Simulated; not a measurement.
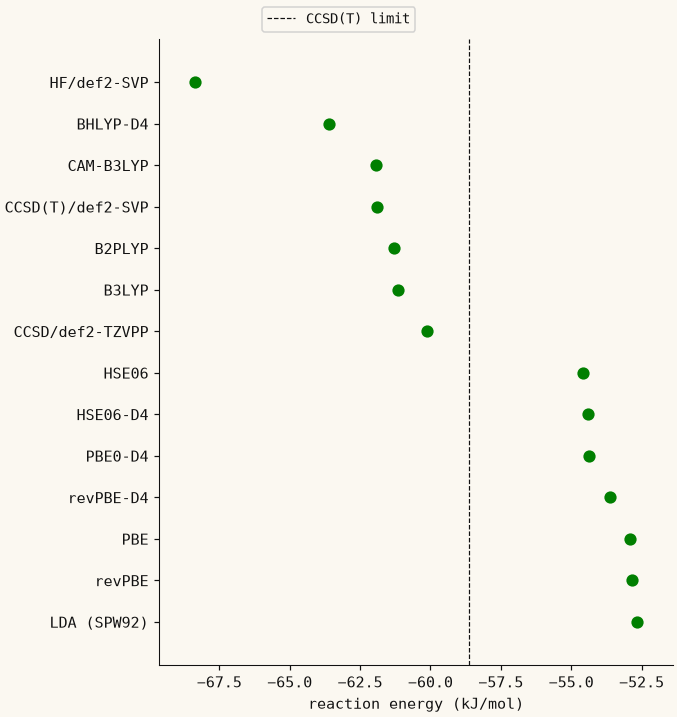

Electronic reaction energy of CH₆Cl₂Si₂ (Cl[SiH2]C[SiH2]Cl) + SiNH₄F (N[SiH2]F) → Si₂NH₅ClF (F[SiH2]N[SiH2]Cl) + CH₅ClSi (C[SiH2]Cl) (SMILES in brackets) at several levels (functionals in def2-TZVPP unless a basis is named), isolated molecules at PBE0-D4 triple-zeta geometries, minima by their frequencies, no zero-point or thermal terms. The line is frozen-core CCSD(T) at the basis limit (MP2 extrapolated from triple and quadruple zeta, plus CCSD(T) less MP2 in a smaller set). B2PLYP holds a correlation term that converges slowly with the basis, so part of the distance to the limit is basis error. No dispersion term is added to CAM-B3LYP, B2PLYP, B3LYP, HSE06, PBE and revPBE. The distance of HF/def2-SVP, CCSD(T)/def2-SVP and CCSD/def2-TZVPP to the limit includes basis error.

Question: What range do the values span, the line included?

Answer: From −68.4 kJ/mol (HF/def2-SVP) to −52.6 kJ/mol (LDA (SPW92)).

Question: Give the values.

Answer:
```tsv
level	kJ/mol	less CCSD(T) limit
HF/def2-SVP	−68.4	−9.7
BHLYP-D4	−63.6	−5.0
CAM-B3LYP	−61.9	−3.3
CCSD(T)/def2-SVP	−61.9	−3.3
B2PLYP	−61.3	−2.7
B3LYP	−61.1	−2.5
CCSD/def2-TZVPP	−60.1	−1.5
HSE06	−54.6	4.1
HSE06-D4	−54.4	4.2
PBE0-D4	−54.4	4.2
revPBE-D4	−53.6	5.0
PBE	−52.9	5.7
revPBE	−52.8	5.8
LDA (SPW92)	−52.6	6.0
CCSD(T) limit	−58.6	0.0
```

Caveats: one conformer of each flexible molecule.
